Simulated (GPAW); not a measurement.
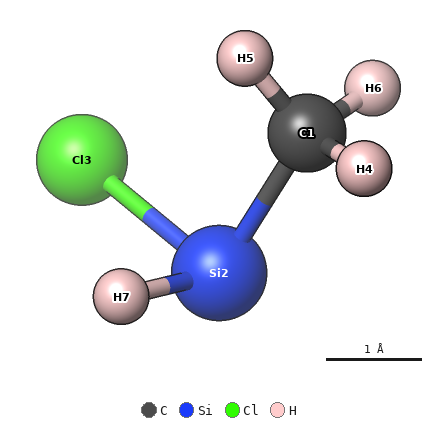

The input geometry (ball-and-stick view, seen at a tilt; atoms are numbered from 1 in the order of the input).

**Run report: CH$_{4}$ClSi (charge −1), calculation of the molecule and its ions (part 1 of 2)**

The run: calculation of the molecule and its ions of CH$_{4}$ClSi, charge −1. Method and program: PBE/real-space grid, RKS, scalar-relativistic datasets (GPAW 26.7.0).

The geometry comes from this level: GFN2-xTB.

Input file (calc.py)
```python
from ase.io.zmatrix import parse_zmatrix
from gpaw import GPAW

zmat = """
C
Si 1 r2
Cl 2 r3 1 a3
H 1 r4 2 a4 3 d4
H 1 r5 4 a5 2 d5
H 1 r6 5 a6 4 d6
H 2 r7 1 a7 6 d7
"""
values = dict(r2=1.919757, r3=2.294409, a3=98.60972, r4=1.094296, a4=108.96667, d4=168.26686, r5=1.093871, a5=107.67552, d5=124.65993, r6=1.091491, a6=107.14152, d6=-114.67605, r7=1.498939, a7=99.15754, d7=-169.08023)
atoms = parse_zmatrix(zmat, defs=values)
atoms.center(vacuum=5.5)

energies = {}
for name, charge, unpaired in [("start", -1, 0), ("oxidised", 0, 1)]:
    atoms.set_initial_magnetic_moments([unpaired / len(atoms)] * len(atoms))
    calc = GPAW(mode="fd",
                maxiter=100,
                occupations={"name": "fermi-dirac", "width": 0.0, "fixmagmom": unpaired > 0},
                xc="PBE",
                charge=charge,
                h=0.18,
                symmetry="off",
                txt="-")
    atoms.calc = calc
    energies[name] = atoms.get_potential_energy()
    print(f'{name:10} {energies[name]:12.5f} eV')

ip = energies["oxidised"] - energies["start"]
print(f"Vertical IP             {ip:.3f} eV")
```

Hardware: 1 thread of Intel Xeon @ 2.70GHz, 189 GiB of memory available, shared host.

Launched with:
```bash
python calc.py
```

Log
```
__  _  _
 | _ |_)|_||  |
 |__||  | ||/\| - 26.7.0

units:  Angstrom and eV
cores:  1
OpenMP: False

Versions:
  Python: 3.12.14
  ASE:    3.29.0
  Numpy:  2.5.5
  Scipy:  1.18.1
  Libxc:  7.0.0

Input parameters:
  mode=FD(),
  charge=-1,
  h=0.18,
  maxiter=100,
  occupations=Occupations(name='fermi-dirac', width=0.0, fixmagmom=False),
  symmetry=Symmetry(point_group=False, time_reversal=False),
  xc=XC(name='PBE')

Diagonalizing LCAO Hamiltonian
Converting LCAO to fd mode
          .---------------------------------.
         /|                                 |
        / |                                 |
       /  |                                 |
      /   |                                 |
     /    |                                 |
    /     |                                 |
   /      |                                 |
  /       |                                 |
 *        |                                 |
 |        |                                 |
 |        |                                 |
 |        |        H       Cl               |
 |        |         C    Si                 |
 |        |       HH                        |
 |        |              H                  |
 |        |                                 |
 |        .---------------------------------.
 |       /                                 /
 |      /                                 /
 |     /                                 /
 |    /                                 /
 |   /                                 /
 |  /                                 /
 | /                                 /
 |/                                 /
 *---------------------------------*

Atoms  # Å, Bohr magnetons
|   | symbol |        x |        y |        z |    initial magnetic moments |
|---|--------|----------|----------|----------|-----------------------------|
| 0 |      C | 5.952594 | 6.513261 | 6.974116 | ( 0.0000,  0.0000,  0.0000) |
| 1 |     Si | 7.872351 | 6.513261 | 6.974116 | ( 0.0000,  0.0000,  0.0000) |
| 2 |     Cl | 8.215831 | 8.781814 | 6.974116 | ( 0.0000,  0.0000,  0.0000) |
| 3 |      H | 5.596928 | 5.500000 | 6.763668 | ( 0.0000,  0.0000,  0.0000) |
| 4 |      H | 5.500000 | 7.183744 | 6.237797 | ( 0.0000,  0.0000,  0.0000) |
| 5 |      H | 5.554401 | 6.792672 | 7.951216 | ( 0.0000,  0.0000,  0.0000) |
| 6 |      H | 8.110906 | 6.383291 | 5.500000 | ( 0.0000,  0.0000,  0.0000) |

Unit cell  # Å
| periodic |         x |         y |         z |   lengths |    angles |
|----------|-----------|-----------|-----------|-----------|-----------|
|       no | 13.715831 |  0.000000 |  0.000000 | 13.715831 | 90.000000 |
|       no |  0.000000 | 14.281814 |  0.000000 | 14.281814 | 90.000000 |
|       no |  0.000000 |  0.000000 | 13.451216 | 13.451216 | 90.000000 |

Number of symmetries: 1
Symmetry operations  # r_c * U_cc + t_c -> r_c
|   | kind |            matrix            |
|---|------|------------------------------|
| 0 |  E   |  1, 0, 0,  0, 1, 0,  0, 0, 1 |

BZ-sampling:
  Number of BZ points: 1
  Number of IBZ points: 1

  Monkhorst-Pack size: [1, 1, 1]
  Monkhorst-Pack shift: [0, 0, 0]

K-points  # in reciprocal-cell coordinates
|   |                                coordinates |     weight |
|---|--------------------------------------------|------------|
| 0 | (  0.00000000,   0.00000000,   0.00000000) | 1.00000000 |

Uniform wave function grid shape: (np.int64(75), np.int64(79), np.int64(75))
Spin-components: 1 (collinear spins)
Bands:           16
Projectors:      27
Spin-degeneracy: 2
Datatype:        float64

  Storage: CPU
  Wave functions: 56_880_000 bytes (56_880_000 per core)

Parallelization:
  kpt:    1
  domain: 1
  band:   1

Density:
  Valence electrons: 19.0
  Components: 1
  Grid points: [76 80 76]
  Charge: -1.0  # |e|

Potential:
  Grid points: [76 80 76]

species:
  C:
    name:    Carbon
    Z:       6.0
    valence: 4
    core:    2
    charge:  0.0  # [|e|]
    file:    C.PBE.gz
    compensation charges:
      type: gauss
      rc: 0.20  # [Å]
      lmax: 2
    cutoffs:
      filter: 1.14  # [Å]
      core: 1.14  # [Å]
    projectors
    | kind |    occ | energy [eV] | rcut [Å] |
    |------|--------|-------------|----------|
    |   2s |  2.000 |     -13.751 |    0.635 |
    |   2p |  2.000 |      -5.284 |    0.635 |
    |    s |        |      13.461 |    0.635 |
    |    p |        |      21.927 |    0.635 |
    |    d |        |       0.000 |    0.635 |

    Using partial waves for C as LCAO basis

  Si:
    name:    Silicon
    Z:       14.0
    valence: 4
    core:    10
    charge:  0.0  # [|e|]
    file:    Si.PBE.gz
    compensation charges:
      type: gauss
      rc: 0.33  # [Å]
      lmax: 2
    cutoffs:
      filter: 1.86  # [Å]
      core: 2.06  # [Å]
    projectors
    | kind |    occ | energy [eV] | rcut [Å] |
    |------|--------|-------------|----------|
    |   3s |  2.000 |     -10.812 |    1.058 |
    |   3p |  2.000 |      -4.081 |    1.058 |
    |    s |        |      16.399 |    1.058 |
    |    p |        |      23.130 |    1.058 |
    |    d |        |       0.000 |    1.058 |

    Using partial waves for Si as LCAO basis

  Cl:
    name:    Chlorine
    Z:       17.0
    valence: 7
    core:    10
    charge:  0.0  # [|e|]
    file:    Cl.PBE.gz
    compensation charges:
      type: gauss
      rc: 0.25  # [Å]
      lmax: 2
    cutoffs:
      filter: 1.40  # [Å]
      core: 1.49  # [Å]
    projectors
    | kind |    occ | energy [eV] | rcut [Å] |
    |------|--------|-------------|----------|
    |   3s |  2.000 |     -20.689 |    0.794 |
    |   3p |  5.000 |      -8.594 |    0.794 |
    |    s |        |       6.523 |    0.794 |
    |    p |        |      18.617 |    0.794 |
    |    d |        |       0.000 |    0.794 |

    Using partial waves for Cl as LCAO basis

  H:
    name:    Hydrogen
    Z:       1.0
    valence: 1
    core:    0
    charge:  0.0  # [|e|]
    file:    H.PBE.gz
    compensation charges:
      type: gauss
      rc: 0.15  # [Å]
      lmax: 2
    cutoffs:
      filter: 0.85  # [Å]
      core: 0.53  # [Å]
    projectors
    | kind |    occ | energy [eV] | rcut [Å] |
    |------|--------|-------------|----------|
    |   1s |  1.000 |      -6.494 |    0.476 |
    |    s |        |      20.717 |    0.476 |
    |    p |        |       0.000 |    0.476 |

    Using partial waves for H as LCAO basis

Reference energy: -21518.882410  # eV

eigensolver:
  PPCG
  Converge bands: occupied
  niter=2

density mixing:
  MSR1-Mixer
  Pratt-step length: 0.05
  Maximum mixing coefficient: 0.75
  Old densities: 10
  SVD Regularization: 0.005
  Good broyden scale: 1.0
  Trust region scale: 1.0
  Backstep threshold: 4.0
  History deletion threshold: 6.0
  Fourier metric: weight=20.0, sigma=0.015

occupation numbers:
  # Zero width

FastPoissonSolver using
    Stencil: 6*3+1=19 point O(h^6) finite-difference Laplacian
    FFT axes: []
    FST axes: [np.int64(0), np.int64(2), np.int64(1)]

xc functional:
  name: PBE with 2 nearest neighbor stencil
interpolation: tri-quintic # 5. degree polynomial

Initialization done in: 8.175 s

convergence criteria:
- Maximum [total energy] change in last 3 cyles: 0.0005 eV / valence electron
- Maximum integral of absolute [dens]ity change: 0.0001 electrons / valence electron
- Maximum integral of absolute [eigenst]ate change: 4e-08 eV^2 / valence electron
maximum number of iterations: 100

SCF iterations
|iter     |     time |      energy | eigst |  dens |
|---------|----------|-------------|-------|-------|
|iter:   1| 00:00:10 |  -33.493647 | +0.99 |       |
|iter:   2| 00:00:14 |  -33.350239 | -0.23 | -0.74 |
|iter:   3| 00:00:18 |  -32.339065 | +0.29 | -0.77 |
|iter:   4| 00:00:22 |  -32.334098 | -0.33 | -1.38 |
|iter:   5| 00:00:26 |  -32.337298c| -1.33 | -1.75 |
|iter:   6| 00:00:30 |  -32.338929c| -1.89 | -2.23 |
|iter:   7| 00:00:34 |  -32.339395c| -2.45 | -2.66 |
|iter:   8| 00:00:39 |  -32.339545c| -2.95 | -3.01 |
|iter:   9| 00:00:44 |  -32.339593c| -3.34 | -3.53 |
|iter:  10| 00:00:48 |  -32.339607c| -3.76 | -3.73 |
|iter:  11| 00:00:53 |  -32.339614c| -4.11 | -4.09c|
|iter:  12| 00:00:58 |  -32.339612c| -4.56 | -4.21c|
|iter:  13| 00:01:02 |  -32.339614c| -4.95 | -4.68c|
|iter:  14| 00:01:06 |  -32.339613c| -5.36 | -4.65c|
|iter:  15| 00:01:11 |  -32.339612c| -5.71 | -5.10c|
|iter:  16| 00:01:15 |  -32.339612c| -6.16 | -5.26c|
|iter:  17| 00:01:19 |  -32.339612c| -6.45 | -5.26c|
|iter:  18| 00:01:24 |  -32.339612c| -6.92 | -5.63c|
|iter:  19| 00:01:28 |  -32.339611c| -7.18 | -5.67c|
|iter:  20| 00:01:33 |  -32.339611c| -7.67c| -6.08c|

Converged in 20 steps
SCF loop duration: 85.322 s (4.266 s/step)
Energy contributions relative to reference atoms: (reference = -21518.882410)

Energy contributions:
  Kinetic:          34.329418
  Coulomb:         -33.786017
  Zero:              0.207331
  External:          0.000000
  Xc:              -33.090343
  Entropy:           0.000000
  Spinorbit:         0.000000
  ----------------------------
  Free energy:     -32.339611
  Extrapolated:    -32.339611

dipole moment: (-8.048677, -7.280831, -7.072313)  # |e|*Ang
```

The GPAW run behind this (7 atoms in its input) took 4 min on one thread of Intel Xeon at 2.7 GHz. The machine was shared with other jobs.
